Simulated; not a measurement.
```xyz
4
charge -1, multiplicity 1
S    -2.0107    0.1518   -0.5762
Al   -0.1060    0.1780   -0.1138
Br    1.2500   -1.5800    0.6659
H     1.0030    1.2806    0.1658
```

Geometry: atoms displaced at random (about 0.05 Å) from a stationary point of GFN2-xTB.

Describe the molecule in this file.

It has 4 atoms: 1 aluminium, 1 bromine, 1 hydrogen and 1 sulfur (AlBrHS⁻). Its SMILES string is `[S-][AlH][Br]`.

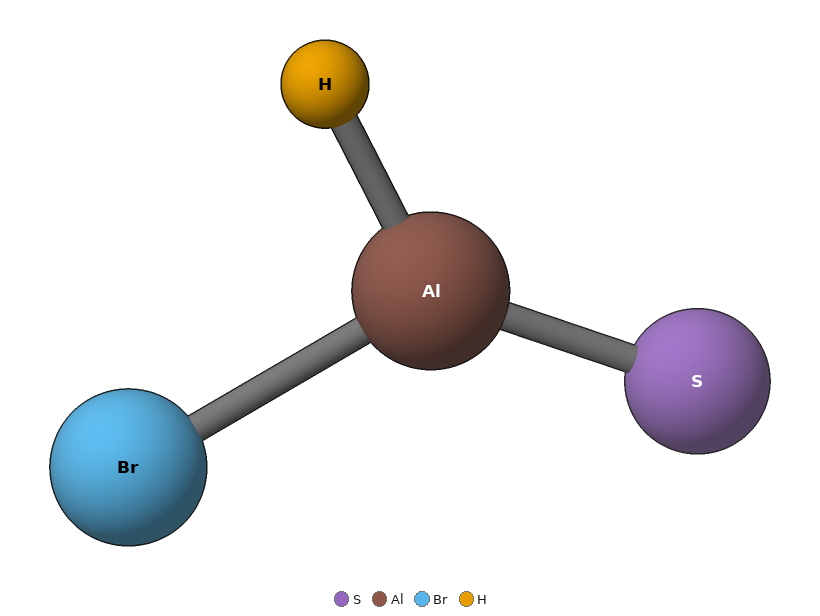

Simulated data, not a measurement (program: the program).

Timing: the CAM-B3LYP-D4/def2-TZVPPD run behind this (4 atoms in its input) took 3.4 s on 4 threads (processor not recorded). The program was a development build.
